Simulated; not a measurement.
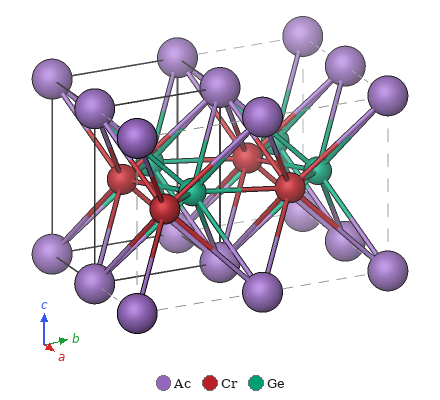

The structure; the drawing may span several cells.

Given this structure, the geometry relaxed at fixed volume with DFT LDA, scalar-relativistic, plane waves, PAW; the starting structure was generated, so it need not be a known form of this composition, written in its standard cell:

```cif
data_structure
_symmetry_space_group_name_H-M 'P-6m2'
_symmetry_Int_Tables_number 187
_cell_length_a 4.2998
_cell_length_b 4.2998
_cell_length_c 4.3816
_cell_angle_alpha 90.000
_cell_angle_beta 90.000
_cell_angle_gamma 120.000
_cell_volume 70.16
loop_
_atom_site_label
_atom_site_type_symbol
_atom_site_symmetry_multiplicity
_atom_site_Wyckoff_symbol
_atom_site_fract_x
_atom_site_fract_y
_atom_site_fract_z
_atom_site_occupancy
Ac1 Ac 1 a 0.00000 0.00000 0.00000 1
Cr1 Cr 1 f 0.66667 0.33333 0.50000 1
Ge1 Ge 1 d 0.33333 0.66667 0.50000 1
```

Question: What does the kinematic electron diffraction pattern along [101] look like at 200 kV (B = 0.3 Å²)?

Answer: The spots form a centred rectangular net whose two shortest vectors correspond to d = 3.72 Å and 2.84 Å, 67.6° apart. They are 0 1 0 and 1 0 -1. The pattern has symmetry 2mm. No reflection of this zone is absent.

Strongest reflections with d > 0.95 Å, one of each family (|F|² from tabulated Gaussian fits of the electron scattering factors, times a small damping for the curvature of the Ewald sphere):

```
    hkl  d (Å)  I (strongest = 100)
 1 0 -1  2.837                  100
2 -1 -2  1.534                   52
  0 3 0  1.241                   31
  0 1 0  3.724                   27
 1 2 -1  1.340                   23
 2 2 -2  0.965                   16
```

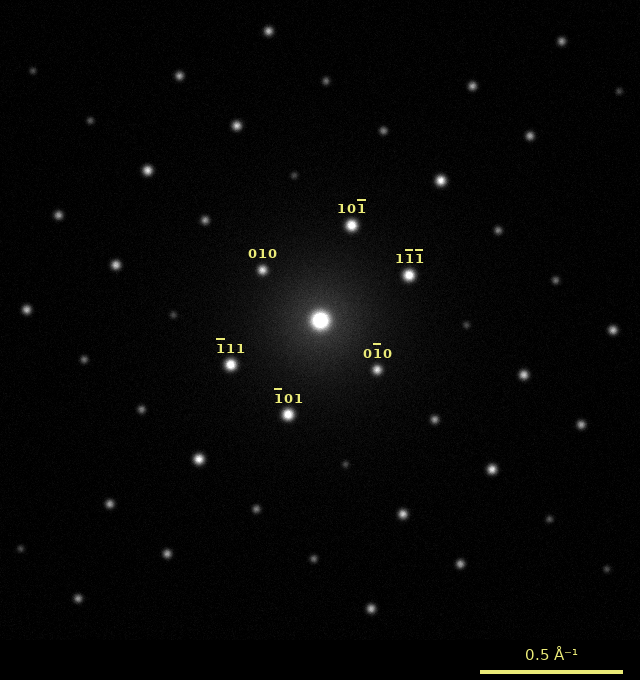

Calculated pattern, seen from the source side with [101] pointing towards the source.

The LDA fixed-volume relaxation behind this (3 atoms in its input) took 71 s on 4 threads (processor not recorded). The program was a development build.
